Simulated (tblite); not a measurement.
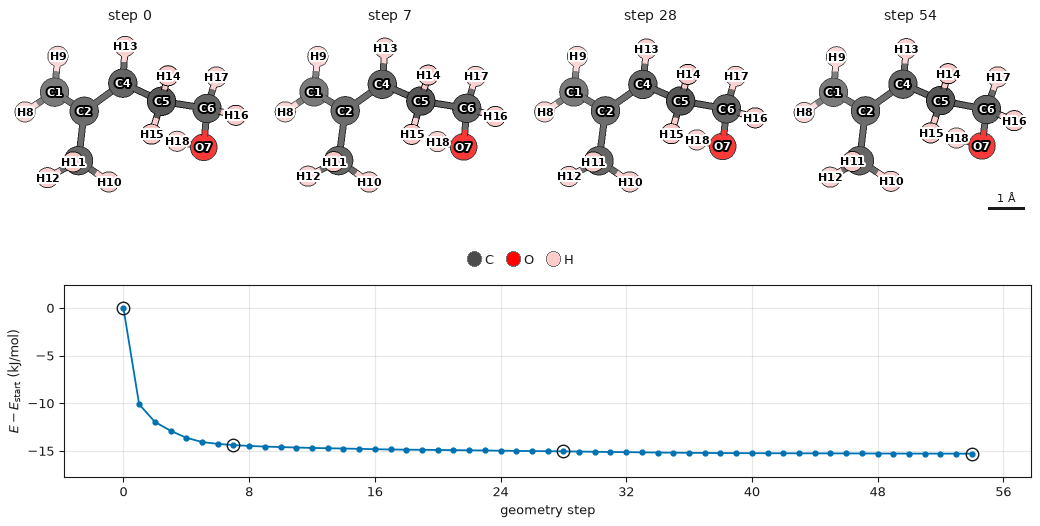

Frames of a relaxation of C6H11O (multiplicity 2), marked on the history of the run. Style: ball-and-stick. Shown at a tilt.

All numbers below come from tblite, GFN2-xTB geometry optimisation, gas phase. 

### Describe the path.

After 54 geometry steps the energy has fallen by 15.3 kJ/mol. The atom that moves furthest after the best rigid fit is an H atom (0.16 Å). By element the largest moves are H 0.16 Å, O 0.07 Å, C 0.05 Å. Among the contacts that change: C–C 1.452 → 1.388 Å, C–C 1.330 → 1.373 Å, C–H 1.108 → 1.087 Å, C–C 1.506 → 1.485 Å. Among the angles between lasting bonds that change: C–C–C 122.1° → 119.0°, O–C–H 108.1° → 105.8°, C–C–H 111.6° → 109.4°. The run took 0.23 s on 1 thread of Arm Neoverse V2 (shared host). From step 0 to 7: an H atom moves most (0.05 Å), energy −14.4 kJ/mol. From step 7 to 28: an H atom moves most (0.09 Å), energy −0.66 kJ/mol. From step 28 to 54: an H atom moves most (0.08 Å), energy −0.24 kJ/mol.
